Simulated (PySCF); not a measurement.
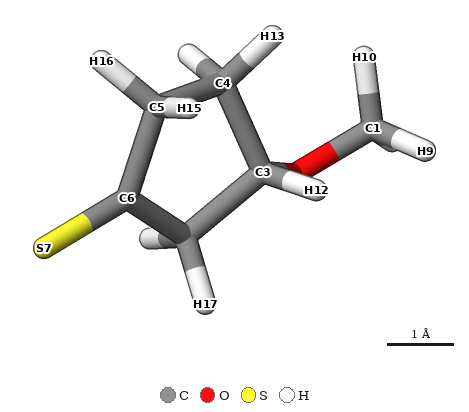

Fig. 1: The structure as given in the input (stick view, seen at a tilt; atoms are numbered from 1 in the order of the input).

# Run report: C6H10OS, NMR shielding calculation

- system: C6H10OS
- method: GIAO wB97X-D/pcSseg-1 NMR shielding, non-relativistic, gas phase (PySCF 2.14.0)

The geometry comes from this level: GFN2-xTB. It belongs to a series of runs on one base structure; here: wB97X-D/pcSseg-1; conv 1e-07. Figures and captions count atoms from 1; the log counts them from 0 in places.

### Input
```
{"job": {"kind": "nmr", "xc": "wB97X-D", "basis": "pcSseg-1", "pop": true, "scf": {"conv": 1e-07}}, "charge": 0, "multiplicity": 1}
C      2.620261     0.318880    -0.313336
O      1.594355    -0.629947    -0.164529
C      0.389420    -0.110472     0.343918
C     -0.408295     0.749654    -0.658037
C     -1.857785     0.611212    -0.197351
C     -1.936628    -0.735408     0.450012
S     -3.307125    -1.484955     0.870809
C     -0.561638    -1.271953     0.656587
H      2.820382     0.837924     0.632006
H      2.378676     1.062593    -1.080685
H      3.505766    -0.235902    -0.616540
H      0.592207     0.475752     1.256312
H     -0.076363     1.786460    -0.678327
H     -0.282929     0.318851    -1.653092
H     -2.100749     1.367351     0.555525
H     -2.584933     0.714029    -1.002861
H     -0.425375    -1.694941     1.651074
H     -0.368007    -2.072810    -0.063141
```

The first line tells a small driver script what to run in PySCF; the rest is the geometry in Å.

Hardware: 1 CPU thread, shared host.

Launch command:
```bash
OMP_NUM_THREADS=1 python <driver script> task.json out
```

### Output
```
final grid: 143928 points
cycle   1  E = -707.7662750404  dE =  1.448e+00  |g| = 6.950e-01  |ddm| = 3.802e+00
cycle   2  E = -707.7225529056  dE =  4.372e-02  |g| = 8.985e-01  |ddm| = 1.555e+00
cycle   3  E = -707.8820416774  dE = -1.595e-01  |g| = 7.042e-02  |ddm| = 8.728e-01
cycle   4  E = -707.8830795868  dE = -1.038e-03  |g| = 4.336e-02  |ddm| = 1.007e-01
cycle   5  E = -707.8835400058  dE = -4.604e-04  |g| = 1.119e-02  |ddm| = 6.815e-02
cycle   6  E = -707.8835799022  dE = -3.990e-05  |g| = 4.917e-03  |ddm| = 1.928e-02
cycle   7  E = -707.8835874703  dE = -7.568e-06  |g| = 1.419e-03  |ddm| = 1.095e-02
cycle   8  E = -707.8835886667  dE = -1.196e-06  |g| = 5.547e-04  |ddm| = 6.030e-03
cycle   9  E = -707.8835887900  dE = -1.233e-07  |g| = 1.030e-04  |ddm| = 1.525e-03
cycle  10  E = -707.8835887971  dE = -7.077e-09  |g| = 2.059e-05  |ddm| = 4.553e-04
converged SCF energy = -707.8835887971

GIAO shielding tensors (ppm)
atom      isotropic    diamagn.    paramagn.     s11        s22        s33       span
  0 C      127.320     243.882    -116.562     95.060    105.048    181.853     86.792
  1 O      292.377     396.719    -104.342    258.447    278.488    340.195     81.747
  2 C      101.059     246.155    -145.096     65.334     89.853    147.990     82.656
  3 C      152.189     249.728     -97.540    129.062    153.477    174.026     44.964
  4 C      134.368     248.581    -114.213    114.163    117.672    171.271     57.108
  5 C     -100.904     261.150    -362.054   -264.683   -161.104    123.075    387.758
  6 S     -443.483    1055.410   -1498.893  -1660.282   -381.040    710.873   2371.155
  7 C      124.776     247.780    -123.004    101.311    113.759    159.258     57.947
  8 H       28.558      29.132      -0.574     24.992     26.065     34.615      9.623
  9 H       28.251      29.866      -1.615     24.080     26.622     34.051      9.972
 10 H       27.912      27.902       0.010     23.841     25.525     34.370     10.529
 11 H       27.732      32.715      -4.983     25.742     27.371     30.084      4.342
 12 H       29.333      31.791      -2.458     24.663     29.092     34.245      9.582
 13 H       29.963      31.842      -1.879     25.780     29.710     34.400      8.620
 14 H       29.047      29.609      -0.562     24.557     28.784     33.800      9.243
 15 H       28.596      29.358      -0.762     24.220     28.755     32.814      8.594
 16 H       28.337      30.118      -1.782     24.296     28.947     31.767      7.471
 17 H       28.827      30.223      -1.396     24.877     29.552     32.051      7.173
```

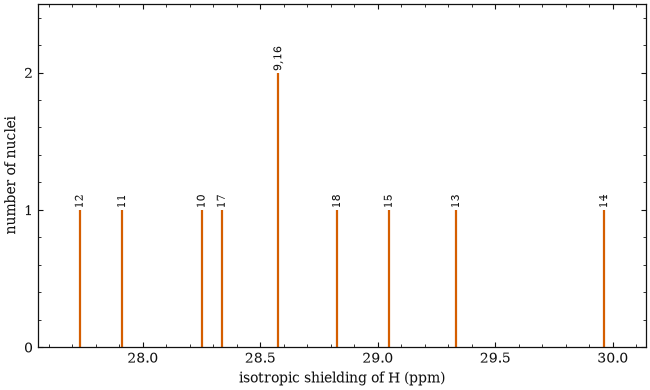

Fig. 2: Isotropic shieldings of the hydrogen nuclei in this fixed geometry, labelled by atom number; shielding grows to the right, so chemical shift grows to the left. The least shielded is H12 (27.7 ppm), the most shielded H14 (30.0 ppm).

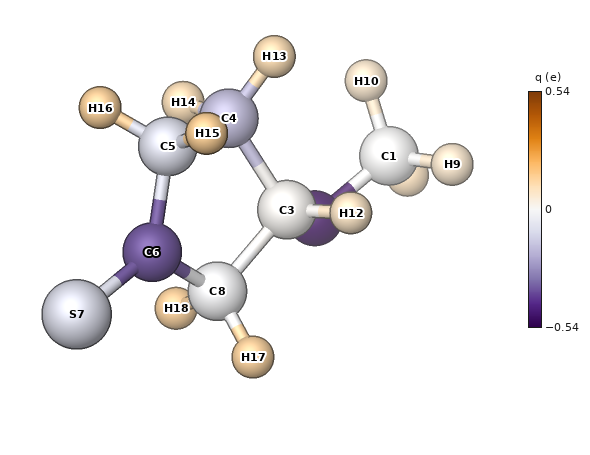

Fig. 3: Mulliken charges, as the colour of each atom (ball-and-stick view, seen at a tilt; atoms are numbered from 1 in the order of the input; Mulliken charges depend strongly on the basis). By element: C −0.37 to +0.01, O −0.51, S −0.08 and H +0.08 to +0.16 e.

### Summary

```csv
quantity,value
outcome,converged
total energy,−707.883589 hartree
HOMO,−8.12 eV
LUMO,−0.20 eV
dipole moment,3.79 D
"isotropic shielding, C",−100.9 to 152.2 ppm
"isotropic shielding, O",292.4 ppm
"isotropic shielding, S",−443.5 ppm
"isotropic shielding, H",27.7 to 30.0 ppm
wall time,36 s
peak memory,1 GiB
```

### Remarks

Settings chosen away from the usual ones: wB97X-D/pcSseg-1; conv 1e-07.

Hardware: one thread of AMD EPYC 7B13. The machine was shared with other jobs.
